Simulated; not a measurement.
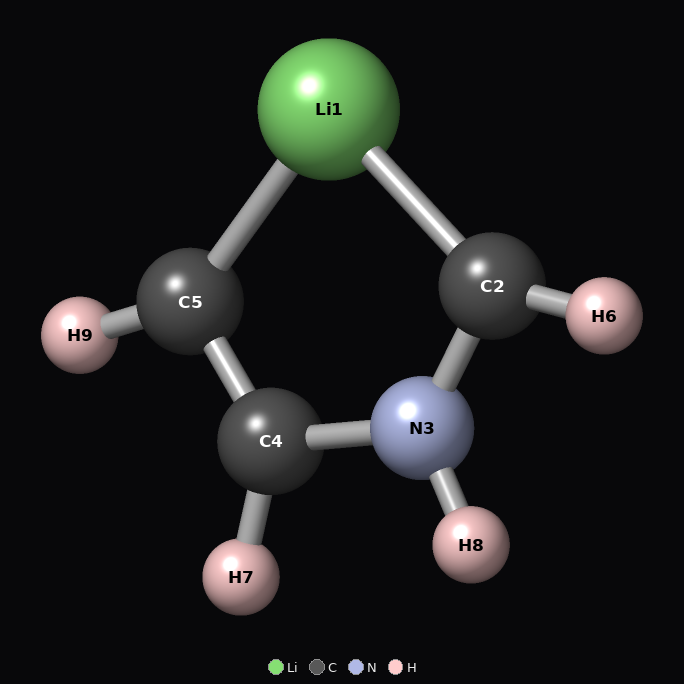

The geometry was computed by an optimisation with PBE0-D4/def2-TZVP. No frequency run is at hand to confirm it as a minimum.

Give these bond angles: C2–Li1–C5, Li1–C2–N3, Li1–C2–H6, N3–C2–H6, C2–N3–C4, C2–N3–H8, C4–N3–H8, N3–C4–C5, N3–C4–H7, C5–C4–H7, Li1–C5–C4, Li1–C5–H9, C4–C5–H9.

```csv
angle,degrees
C2–Li1–C5,90.6
Li1–C2–N3,99.7
Li1–C2–H6,150.9
N3–C2–H6,109.4
C2–N3–C4,125.7
C2–N3–H8,121.2
C4–N3–H8,113.1
N3–C4–C5,121.3
N3–C4–H7,109.6
C5–C4–H7,129.1
Li1–C5–C4,102.8
Li1–C5–H9,145.8
C4–C5–H9,111.4
```

The PBE0-D4/def2-TZVP run behind this (9 atoms in its input) needed 20 s (wall time) on 2 threads of Arm Neoverse V2. The host was shared with other jobs. The program was a development build.
